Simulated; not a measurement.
C2H12N2Si2: molecular dynamics (part 1 of 2)

C2H12N2Si2, computed with RKS r2SCAN-D4/STO-3G.

It belongs to a series of runs on one base structure; here: dynamics from the start. Figures and captions count atoms from 1; the log counts them from 0 in places.

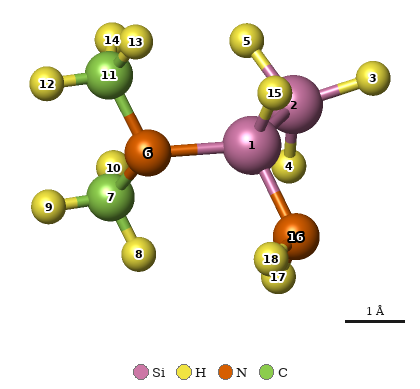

Fig. 1: The input geometry (ball-and-stick view, seen at a tilt; atoms are numbered from 1 in the order of the input).

**Input file**
```yaml
crystal:
  periodic: [false, false, false]
  atoms:
    - { symbol: Si, position_ang: [-0.077889, -0.031476, -0.112134] }
    - { symbol: Si, position_ang: [0.132346, -0.153782, 2.14485] }
    - { symbol: H, position_ang: [-1.087329, 0.255337, 2.805986] }
    - { symbol: H, position_ang: [0.441537, -1.500588, 2.573552] }
    - { symbol: H, position_ang: [1.196128, 0.706882, 2.615032] }
    - { symbol: "N", position_ang: [1.473114, -0.042881, -1.035011] }
    - { symbol: C, position_ang: [2.392267, -1.153169, -0.611899] }
    - { symbol: H, position_ang: [1.85551, -2.115228, -0.676774] }
    - { symbol: H, position_ang: [3.259488, -1.19606, -1.294582] }
    - { symbol: H, position_ang: [2.787351, -1.047674, 0.422883] }
    - { symbol: C, position_ang: [2.22362, 1.253345, -0.926728] }
    - { symbol: H, position_ang: [3.094291, 1.229593, -1.606586] }
    - { symbol: H, position_ang: [1.563928, 2.081308, -1.235371] }
    - { symbol: H, position_ang: [2.605655, 1.475202, 0.093895] }
    - { symbol: H, position_ang: [-0.727431, 1.192003, -0.537386] }
    - { symbol: "N", position_ang: [-1.111033, -1.383947, -0.6398] }
    - { symbol: H, position_ang: [-0.641326, -2.290871, -0.385548] }
    - { symbol: H, position_ang: [-1.100326, -1.407594, -1.692479] }
basis:
  gaussian: { orbitals: STO-3G }
hamiltonian:
  xc: r2scan
  dispersion: d4
md:
  timestep: 0.25
  n_steps: 112
  ensemble: nve
  temperature: 700.0
  initial_velocities: maxwell_boltzmann
  seed: 341336
```

Run on 1 thread of Arm Neoverse V2, 24 GiB of memory available, shared host.

Launched with:
```bash
dft run input.yaml --threads 1 --pin off --max-ram 2048MiB --backend cpu --events-out ev --progress --plain --runs-dir out
```

**The program's output**
```
Engine: dft, aarch64-unknown-linux-gnu
Functional definition: r2SCAN
  parameter k0 = 0.174
  parameter k1 = 0.065
  parameter a1 = 4.9479
  exchange = r2scan_x(k0 = k0, k1 = k1, a1 = a1)
  correlation = r2scan_c
711 factors; integrals over basis functions are off by at most 1.2e-5 eV
mean field evaluation 1: about -20751.6147 eV, gradient 3.0e1 eV
mean field evaluation 2: about -20750.0270 eV, gradient 3.8e1 eV
mean field evaluation 4: about -20754.4448 eV, gradient 1.3e0 eV
mean field evaluation 8: about -20754.3189 eV, gradient 1.3e-2 eV
mean field -20754.31892341 eV, -762.7071526525 hartree, gradient 1.5e-5 eV, S^2 0.000000; 0 other end points of the search recorded, 0 dependent functions left out
the calculation of the forces begins
reference -20754.31893164 eV, -762.7071529551 hartree; 33, 33 occupied and 17, 17 virtual orbitals, 711 factors
md step     0: t =     0.00 fs  T =   700.0 K  F+E_penalty+E_count = -20754.44157241 eV  E_kin = 1.447712 eV  conserved = -20752.99386042 eV  (22 SCF iters)
these checks for a lower state are left out or cut short: starts, cluster_reference, orbital_swaps, neighbouring_geometries, increment
711 factors; integrals over basis functions are off by at most 1.2e-5 eV
mean field evaluation 16: about -20754.4370 eV, gradient 1.2e-3 eV
mean field -20754.30604105 eV, -762.7066792347 hartree, gradient 2.4e-5 eV, S^2 0.000000; 0 other end points of the search recorded, 0 dependent functions left out
the calculation of the forces begins
reference -20754.30604928 eV, -762.7066795373 hartree; 33, 33 occupied and 17, 17 virtual orbitals, 711 factors
md step     1: t =     0.25 fs  T =   693.8 K  F+E_penalty+E_count = -20754.42867411 eV  E_kin = 1.434910 eV  conserved = -20752.99376406 eV  (26 SCF iters)
[... from here on the SCF iterations and repeated set-up lines of each step are left out, up to the last step ...]
md step     2: t =     0.50 fs  T =   675.9 K  F+E_penalty+E_count = -20754.39139175 eV  E_kin = 1.397847 eV  conserved = -20752.99354446 eV  (26 SCF iters)
md step     3: t =     0.75 fs  T =   647.9 K  F+E_penalty+E_count = -20754.33310480 eV  E_kin = 1.339879 eV  conserved = -20752.99322530 eV  (26 SCF iters)
md step     4: t =     1.00 fs  T =   612.1 K  F+E_penalty+E_count = -20754.25878872 eV  E_kin = 1.265951 eV  conserved = -20752.99283773 eV  (26 SCF iters)
md step     5: t =     1.25 fs  T =   571.6 K  F+E_penalty+E_count = -20754.17451841 eV  E_kin = 1.182099 eV  conserved = -20752.99241899 eV  (26 SCF iters)
md step     6: t =     1.50 fs  T =   529.4 K  F+E_penalty+E_count = -20754.08687850 eV  E_kin = 1.094869 eV  conserved = -20752.99200960 eV  (20 SCF iters)
md step     7: t =     1.75 fs  T =   488.7 K  F+E_penalty+E_count = -20754.00232423 eV  E_kin = 1.010676 eV  conserved = -20752.99164812 eV  (20 SCF iters)
md step     8: t =     2.00 fs  T =   452.2 K  F+E_penalty+E_count = -20753.92656000 eV  E_kin = 0.935191 eV  conserved = -20752.99136897 eV  (20 SCF iters)
md step     9: t =     2.25 fs  T =   422.0 K  F+E_penalty+E_count = -20753.86399996 eV  E_kin = 0.872804 eV  conserved = -20752.99119620 eV  (20 SCF iters)
md step    10: t =     2.50 fs  T =   399.5 K  F+E_penalty+E_count = -20753.81738809 eV  E_kin = 0.826248 eV  conserved = -20752.99114034 eV  (19 SCF iters)
md step    11: t =     2.75 fs  T =   385.1 K  F+E_penalty+E_count = -20753.78762667 eV  E_kin = 0.796430 eV  conserved = -20752.99119717 eV  (20 SCF iters)
md step    12: t =     3.00 fs  T =   378.3 K  F+E_penalty+E_count = -20753.77383119 eV  E_kin = 0.782481 eV  conserved = -20752.99135062 eV  (21 SCF iters)
md step    13: t =     3.25 fs  T =   378.1 K  F+E_penalty+E_count = -20753.77358286 eV  E_kin = 0.782008 eV  conserved = -20752.99157481 eV  (20 SCF iters)
md step    14: t =     3.50 fs  T =   382.7 K  F+E_penalty+E_count = -20753.78332716 eV  E_kin = 0.791487 eV  conserved = -20752.99183997 eV  (20 SCF iters)
md step    15: t =     3.75 fs  T =   390.1 K  F+E_penalty+E_count = -20753.79884033 eV  E_kin = 0.806723 eV  conserved = -20752.99211684 eV  (20 SCF iters)
md step    16: t =     4.00 fs  T =   398.1 K  F+E_penalty+E_count = -20753.81569487 eV  E_kin = 0.823315 eV  conserved = -20752.99237987 eV  (21 SCF iters)
md step    17: t =     4.25 fs  T =   404.7 K  F+E_penalty+E_count = -20753.82967396 eV  E_kin = 0.837065 eV  conserved = -20752.99260946 eV  (20 SCF iters)
md step    18: t =     4.50 fs  T =   408.2 K  F+E_penalty+E_count = -20753.83710685 eV  E_kin = 0.844317 eV  conserved = -20752.99278985 eV  (21 SCF iters)
md step    19: t =     4.75 fs  T =   407.2 K  F+E_penalty+E_count = -20753.83513151 eV  E_kin = 0.842222 eV  conserved = -20752.99290968 eV  (20 SCF iters)
md step    20: t =     5.00 fs  T =   400.8 K  F+E_penalty+E_count = -20753.82189205 eV  E_kin = 0.828933 eV  conserved = -20752.99295933 eV  (23 SCF iters)
md step    21: t =     5.25 fs  T =   388.6 K  F+E_penalty+E_count = -20753.79669468 eV  E_kin = 0.803763 eV  conserved = -20752.99293123 eV  (27 SCF iters)
md step    22: t =     5.50 fs  T =   371.0 K  F+E_penalty+E_count = -20753.76012760 eV  E_kin = 0.767307 eV  conserved = -20752.99282012 eV  (20 SCF iters)
md step    23: t =     5.75 fs  T =   348.9 K  F+E_penalty+E_count = -20753.71413520 eV  E_kin = 0.721511 eV  conserved = -20752.99262467 eV  (20 SCF iters)
md step    24: t =     6.00 fs  T =   323.8 K  F+E_penalty+E_count = -20753.66201495 eV  E_kin = 0.669663 eV  conserved = -20752.99235222 eV  (20 SCF iters)
md step    25: t =     6.25 fs  T =   298.0 K  F+E_penalty+E_count = -20753.60828209 eV  E_kin = 0.616261 eV  conserved = -20752.99202068 eV  (20 SCF iters)
md step    26: t =     6.50 fs  T =   274.0 K  F+E_penalty+E_count = -20753.55835767 eV  E_kin = 0.566696 eV  conserved = -20752.99166178 eV  (21 SCF iters)
md step    27: t =     6.75 fs  T =   254.7 K  F+E_penalty+E_count = -20753.51804356 eV  E_kin = 0.526722 eV  conserved = -20752.99132108 eV  (19 SCF iters)
md step    28: t =     7.00 fs  T =   242.6 K  F+E_penalty+E_count = -20753.49279838 eV  E_kin = 0.501747 eV  conserved = -20752.99105122 eV  (19 SCF iters)
md step    29: t =     7.25 fs  T =   239.8 K  F+E_penalty+E_count = -20753.48690870 eV  E_kin = 0.496006 eV  conserved = -20752.99090308 eV  (19 SCF iters)
md step    30: t =     7.50 fs  T =   247.5 K  F+E_penalty+E_count = -20753.50270963 eV  E_kin = 0.511798 eV  conserved = -20752.99091181 eV  (19 SCF iters)
md step    31: t =     7.75 fs  T =   265.4 K  F+E_penalty+E_count = -20753.54004847 eV  E_kin = 0.548962 eV  conserved = -20752.99108659 eV  (20 SCF iters)
md step    32: t =     8.00 fs  T =   292.4 K  F+E_penalty+E_count = -20753.59614609 eV  E_kin = 0.604739 eV  conserved = -20752.99140750 eV  (20 SCF iters)
md step    33: t =     8.25 fs  T =   325.9 K  F+E_penalty+E_count = -20753.66591354 eV  E_kin = 0.674085 eV  conserved = -20752.99182847 eV  (20 SCF iters)
md step    34: t =     8.50 fs  T =   362.8 K  F+E_penalty+E_count = -20753.74266364 eV  E_kin = 0.750375 eV  conserved = -20752.99228872 eV  (21 SCF iters)
md step    35: t =     8.75 fs  T =   399.5 K  F+E_penalty+E_count = -20753.81905072 eV  E_kin = 0.826324 eV  conserved = -20752.99272630 eV  (20 SCF iters)
md step    36: t =     9.00 fs  T =   432.7 K  F+E_penalty+E_count = -20753.88803650 eV  E_kin = 0.894947 eV  conserved = -20752.99308944 eV  (27 SCF iters)
md step    37: t =     9.25 fs  T =   459.5 K  F+E_penalty+E_count = -20753.94370751 eV  E_kin = 0.950363 eV  conserved = -20752.99334422 eV  (28 SCF iters)
md step    38: t =     9.50 fs  T =   477.9 K  F+E_penalty+E_count = -20753.98183551 eV  E_kin = 0.988362 eV  conserved = -20752.99347333 eV  (27 SCF iters)
md step    39: t =     9.75 fs  T =   486.8 K  F+E_penalty+E_count = -20754.00016580 eV  E_kin = 1.006690 eV  conserved = -20752.99347558 eV  (27 SCF iters)
md step    40: t =    10.00 fs  T =   486.0 K  F+E_penalty+E_count = -20753.99845628 eV  E_kin = 1.005094 eV  conserved = -20752.99336190 eV  (27 SCF iters)
md step    41: t =    10.25 fs  T =   476.4 K  F+E_penalty+E_count = -20753.97832075 eV  E_kin = 0.985169 eV  conserved = -20752.99315187 eV  (23 SCF iters)
md step    42: t =    10.50 fs  T =   459.4 K  F+E_penalty+E_count = -20753.94292769 eV  E_kin = 0.950057 eV  conserved = -20752.99287078 eV  (28 SCF iters)
md step    43: t =    10.75 fs  T =   437.1 K  F+E_penalty+E_count = -20753.89659971 eV  E_kin = 0.904051 eV  conserved = -20752.99254878 eV  (28 SCF iters)
md step    44: t =    11.00 fs  T =   412.0 K  F+E_penalty+E_count = -20753.84434274 eV  E_kin = 0.852126 eV  conserved = -20752.99221716 eV  (20 SCF iters)
md step    45: t =    11.25 fs  T =   386.5 K  F+E_penalty+E_count = -20753.79134094 eV  E_kin = 0.799432 eV  conserved = -20752.99190847 eV  (20 SCF iters)
md step    46: t =    11.50 fs  T =   363.0 K  F+E_penalty+E_count = -20753.74244446 eV  E_kin = 0.750793 eV  conserved = -20752.99165156 eV  (20 SCF iters)
md step    47: t =    11.75 fs  T =   343.4 K  F+E_penalty+E_count = -20753.70170412 eV  E_kin = 0.710234 eV  conserved = -20752.99147031 eV  (21 SCF iters)
md step    48: t =    12.00 fs  T =   329.1 K  F+E_penalty+E_count = -20753.67199572 eV  E_kin = 0.680616 eV  conserved = -20752.99137925 eV  (20 SCF iters)
md step    49: t =    12.25 fs  T =   320.8 K  F+E_penalty+E_count = -20753.65478523 eV  E_kin = 0.663403 eV  conserved = -20752.99138213 eV  (20 SCF iters)
md step    50: t =    12.50 fs  T =   318.4 K  F+E_penalty+E_count = -20753.65006278 eV  E_kin = 0.658591 eV  conserved = -20752.99147171 eV  (20 SCF iters)
md step    51: t =    12.75 fs  T =   321.5 K  F+E_penalty+E_count = -20753.65645001 eV  E_kin = 0.664819 eV  conserved = -20752.99163138 eV  (21 SCF iters)
md step    52: t =    13.00 fs  T =   328.6 K  F+E_penalty+E_count = -20753.67145633 eV  E_kin = 0.679618 eV  conserved = -20752.99183791 eV  (20 SCF iters)
md step    53: t =    13.25 fs  T =   338.4 K  F+E_penalty+E_count = -20753.69183800 eV  E_kin = 0.699772 eV  conserved = -20752.99206575 eV  (21 SCF iters)
md step    54: t =    13.50 fs  T =   349.0 K  F+E_penalty+E_count = -20753.71399954 eV  E_kin = 0.721709 eV  conserved = -20752.99229032 eV  (21 SCF iters)
md step    55: t =    13.75 fs  T =   358.7 K  F+E_penalty+E_count = -20753.73438293 eV  E_kin = 0.741892 eV  conserved = -20752.99249104 eV  (20 SCF iters)
md step    56: t =    14.00 fs  T =   366.1 K  F+E_penalty+E_count = -20753.74980149 eV  E_kin = 0.757149 eV  conserved = -20752.99265254 eV  (27 SCF iters)
md step    57: t =    14.25 fs  T =   369.9 K  F+E_penalty+E_count = -20753.75769776 eV  E_kin = 0.764933 eV  conserved = -20752.99276438 eV  (27 SCF iters)
md step    58: t =    14.50 fs  T =   369.2 K  F+E_penalty+E_count = -20753.75632315 eV  E_kin = 0.763504 eV  conserved = -20752.99281963 eV  (27 SCF iters)
md step    59: t =    14.75 fs  T =   363.6 K  F+E_penalty+E_count = -20753.74485221 eV  E_kin = 0.752037 eV  conserved = -20752.99281545 eV  (26 SCF iters)
md step    60: t =    15.00 fs  T =   353.3 K  F+E_penalty+E_count = -20753.72343984 eV  E_kin = 0.730689 eV  conserved = -20752.99275038 eV  (26 SCF iters)
md step    61: t =    15.25 fs  T =   338.8 K  F+E_penalty+E_count = -20753.69323977 eV  E_kin = 0.700614 eV  conserved = -20752.99262533 eV  (26 SCF iters)
md step    62: t =    15.50 fs  T =   321.0 K  F+E_penalty+E_count = -20753.65638152 eV  E_kin = 0.663936 eV  conserved = -20752.99244518 eV  (23 SCF iters)
md step    63: t =    15.75 fs  T =   301.6 K  F+E_penalty+E_count = -20753.61589015 eV  E_kin = 0.623672 eV  conserved = -20752.99221774 eV  (20 SCF iters)
md step    64: t =    16.00 fs  T =   282.2 K  F+E_penalty+E_count = -20753.57553508 eV  E_kin = 0.583577 eV  conserved = -20752.99195782 eV  (20 SCF iters)
md step    65: t =    16.25 fs  T =   264.9 K  F+E_penalty+E_count = -20753.53957534 eV  E_kin = 0.547887 eV  conserved = -20752.99168808 eV  (20 SCF iters)
md step    66: t =    16.50 fs  T =   251.9 K  F+E_penalty+E_count = -20753.51238712 eV  E_kin = 0.520948 eV  conserved = -20752.99143883 eV  (20 SCF iters)
md step    67: t =    16.75 fs  T =   245.0 K  F+E_penalty+E_count = -20753.49797814 eV  E_kin = 0.506733 eV  conserved = -20752.99124516 eV  (21 SCF iters)
md step    68: t =    17.00 fs  T =   245.8 K  F+E_penalty+E_count = -20753.49943312 eV  E_kin = 0.508291 eV  conserved = -20752.99114192 eV  (20 SCF iters)
md step    69: t =    17.25 fs  T =   254.9 K  F+E_penalty+E_count = -20753.51837483 eV  E_kin = 0.527219 eV  conserved = -20752.99115601 eV  (19 SCF iters)
md step    70: t =    17.50 fs  T =   272.3 K  F+E_penalty+E_count = -20753.55455558 eV  E_kin = 0.563257 eV  conserved = -20752.99129900 eV  (20 SCF iters)
md step    71: t =    17.75 fs  T =   296.9 K  F+E_penalty+E_count = -20753.60569159 eV  E_kin = 0.614130 eV  conserved = -20752.99156183 eV  (20 SCF iters)
md step    72: t =    18.00 fs  T =   326.7 K  F+E_penalty+E_count = -20753.66761155 eV  E_kin = 0.675697 eV  conserved = -20752.99191488 eV  (20 SCF iters)
md step    73: t =    18.25 fs  T =   359.0 K  F+E_penalty+E_count = -20753.73471769 eV  E_kin = 0.742403 eV  conserved = -20752.99231499 eV  (20 SCF iters)
md step    74: t =    18.50 fs  T =   390.7 K  F+E_penalty+E_count = -20753.80067043 eV  E_kin = 0.807960 eV  conserved = -20752.99271059 eV  (20 SCF iters)
md step    75: t =    18.75 fs  T =   418.8 K  F+E_penalty+E_count = -20753.85917749 eV  E_kin = 0.866121 eV  conserved = -20752.99305600 eV  (21 SCF iters)
md step    76: t =    19.00 fs  T =   440.7 K  F+E_penalty+E_count = -20753.90472715 eV  E_kin = 0.911414 eV  conserved = -20752.99331342 eV  (25 SCF iters)
md step    77: t =    19.25 fs  T =   454.4 K  F+E_penalty+E_count = -20753.93317560 eV  E_kin = 0.939715 eV  conserved = -20752.99346029 eV  (27 SCF iters)
md step    78: t =    19.50 fs  T =   458.7 K  F+E_penalty+E_count = -20753.94211662 eV  E_kin = 0.948629 eV  conserved = -20752.99348791 eV  (27 SCF iters)
md step    79: t =    19.75 fs  T =   453.4 K  F+E_penalty+E_count = -20753.93103336 eV  E_kin = 0.937634 eV  conserved = -20752.99339948 eV  (26 SCF iters)
md step    80: t =    20.00 fs  T =   439.1 K  F+E_penalty+E_count = -20753.90125654 eV  E_kin = 0.908049 eV  conserved = -20752.99320788 eV  (27 SCF iters)
md step    81: t =    20.25 fs  T =   417.2 K  F+E_penalty+E_count = -20753.85576227 eV  E_kin = 0.862828 eV  conserved = -20752.99293444 eV  (21 SCF iters)
md step    82: t =    20.50 fs  T =   389.8 K  F+E_penalty+E_count = -20753.79883753 eV  E_kin = 0.806231 eV  conserved = -20752.99260684 eV  (20 SCF iters)
md step    83: t =    20.75 fs  T =   359.4 K  F+E_penalty+E_count = -20753.73564344 eV  E_kin = 0.743387 eV  conserved = -20752.99225606 eV  (20 SCF iters)
md step    84: t =    21.00 fs  T =   328.7 K  F+E_penalty+E_count = -20753.67171267 eV  E_kin = 0.679797 eV  conserved = -20752.99191614 eV  (23 SCF iters)
md step    85: t =    21.25 fs  T =   300.2 K  F+E_penalty+E_count = -20753.61240976 eV  E_kin = 0.620789 eV  conserved = -20752.99162044 eV  (20 SCF iters)
md step    86: t =    21.50 fs  T =   276.1 K  F+E_penalty+E_count = -20753.56240708 eV  E_kin = 0.571010 eV  conserved = -20752.99139668 eV  (19 SCF iters)
md step    87: t =    21.75 fs  T =   258.2 K  F+E_penalty+E_count = -20753.52524006 eV  E_kin = 0.533975 eV  conserved = -20752.99126486 eV  (19 SCF iters)
md step    88: t =    22.00 fs  T =   247.4 K  F+E_penalty+E_count = -20753.50299184 eV  E_kin = 0.511758 eV  conserved = -20752.99123397 eV  (20 SCF iters)
md step    89: t =    22.25 fs  T =   244.1 K  F+E_penalty+E_count = -20753.49614995 eV  E_kin = 0.504849 eV  conserved = -20752.99130101 eV  (19 SCF iters)
md step    90: t =    22.50 fs  T =   247.7 K  F+E_penalty+E_count = -20753.50365064 eV  E_kin = 0.512198 eV  conserved = -20752.99145258 eV  (19 SCF iters)
md step    91: t =    22.75 fs  T =   257.0 K  F+E_penalty+E_count = -20753.52309241 eV  E_kin = 0.531427 eV  conserved = -20752.99166519 eV  (20 SCF iters)
md step    92: t =    23.00 fs  T =   270.4 K  F+E_penalty+E_count = -20753.55108659 eV  E_kin = 0.559173 eV  conserved = -20752.99191334 eV  (20 SCF iters)
md step    93: t =    23.25 fs  T =   286.0 K  F+E_penalty+E_count = -20753.58367379 eV  E_kin = 0.591504 eV  conserved = -20752.99217024 eV  (20 SCF iters)
md step    94: t =    23.50 fs  T =   301.9 K  F+E_penalty+E_count = -20753.61675673 eV  E_kin = 0.624347 eV  conserved = -20752.99241022 eV  (20 SCF iters)
md step    95: t =    23.75 fs  T =   316.2 K  F+E_penalty+E_count = -20753.64650157 eV  E_kin = 0.653888 eV  conserved = -20752.99261345 eV  (20 SCF iters)
md step    96: t =    24.00 fs  T =   327.3 K  F+E_penalty+E_count = -20753.66966710 eV  E_kin = 0.676902 eV  conserved = -20752.99276476 eV  (25 SCF iters)
md step    97: t =    24.25 fs  T =   334.1 K  F+E_penalty+E_count = -20753.68385486 eV  E_kin = 0.691000 eV  conserved = -20752.99285447 eV  (25 SCF iters)
md step    98: t =    24.50 fs  T =   336.0 K  F+E_penalty+E_count = -20753.68767628 eV  E_kin = 0.694799 eV  conserved = -20752.99287710 eV  (26 SCF iters)
md step    99: t =    24.75 fs  T =   332.7 K  F+E_penalty+E_count = -20753.68084761 eV  E_kin = 0.688017 eV  conserved = -20752.99283028 eV  (25 SCF iters)
md step   100: t =    25.00 fs  T =   324.7 K  F+E_penalty+E_count = -20753.66422327 eV  E_kin = 0.671508 eV  conserved = -20752.99271510 eV  (25 SCF iters)
md step   101: t =    25.25 fs  T =   313.0 K  F+E_penalty+E_count = -20753.63976937 eV  E_kin = 0.647232 eV  conserved = -20752.99253696 eV  (20 SCF iters)
md step   102: t =    25.50 fs  T =   298.9 K  F+E_penalty+E_count = -20753.61047062 eV  E_kin = 0.618165 eV  conserved = -20752.99230527 eV  (20 SCF iters)
md step   103: t =    25.75 fs  T =   284.4 K  F+E_penalty+E_count = -20753.58016017 eV  E_kin = 0.588124 eV  conserved = -20752.99203569 eV  (20 SCF iters)
md step   104: t =    26.00 fs  T =   271.5 K  F+E_penalty+E_count = -20753.55324841 eV  E_kin = 0.561496 eV  conserved = -20752.99175213 eV  (20 SCF iters)
md step   105: t =    26.25 fs  T =   262.5 K  F+E_penalty+E_count = -20753.53433102 eV  E_kin = 0.542845 eV  conserved = -20752.99148601 eV  (20 SCF iters)
md step   106: t =    26.50 fs  T =   259.4 K  F+E_penalty+E_count = -20753.52767930 eV  E_kin = 0.536405 eV  conserved = -20752.99127477 eV  (23 SCF iters)
md step   107: t =    26.75 fs  T =   263.8 K  F+E_penalty+E_count = -20753.53665013 eV  E_kin = 0.545494 eV  conserved = -20752.99115613 eV  (20 SCF iters)
md step   108: t =    27.00 fs  T =   276.5 K  F+E_penalty+E_count = -20753.56310379 eV  E_kin = 0.571944 eV  conserved = -20752.99115957 eV  (19 SCF iters)
md step   109: t =    27.25 fs  T =   297.7 K  F+E_penalty+E_count = -20753.60695607 eV  E_kin = 0.615658 eV  conserved = -20752.99129824 eV  (21 SCF iters)
md step   110: t =    27.50 fs  T =   326.1 K  F+E_penalty+E_count = -20753.66599009 eV  E_kin = 0.674428 eV  conserved = -20752.99156199 eV  (20 SCF iters)
md step   111: t =    27.75 fs  T =   359.8 K  F+E_penalty+E_count = -20753.73601561 eV  E_kin = 0.744096 eV  conserved = -20752.99192008 eV  (20 SCF iters)
these checks for a lower state are left out or cut short: starts, cluster_reference, orbital_swaps, neighbouring_geometries, increment
711 factors; integrals over basis functions are off by at most 3.3e-5 eV
mean field -20753.68841355 eV, -762.6839818427 hartree, gradient 1.1e-5 eV, S^2 0.000000; 0 other end points of the search recorded, 0 dependent functions left out
the calculation of the forces begins
reference -20753.68842181 eV, -762.6839821463 hartree; 33, 33 occupied and 17, 17 virtual orbitals, 711 factors
711 factors; integrals over basis functions are off by at most 3.3e-5 eV
mean field evaluation 800: about -20750.9616 eV, gradient 3.0e1 eV
mean field -20753.68841355 eV, -762.6839818427 hartree, gradient 1.1e-5 eV, S^2 0.000000; 1 other end points of the search recorded, 0 dependent functions left out
the calculation of the forces begins
reference -20753.68842181 eV, -762.6839821463 hartree; 33, 33 occupied and 17, 17 virtual orbitals, 711 factors
md step   112: t =    28.00 fs  T =   396.0 K  F+E_penalty+E_count = -20753.81136194 eV  E_kin = 0.819037 eV  conserved = -20752.99232503 eV  (23 SCF iters)
```

Time and hardware: the r2SCAN-D4/STO-3G dynamics run behind this (18 atoms in its input) took 13 min of wall time on one thread of Arm Neoverse V2. The machine was shared, and the program was a development build.
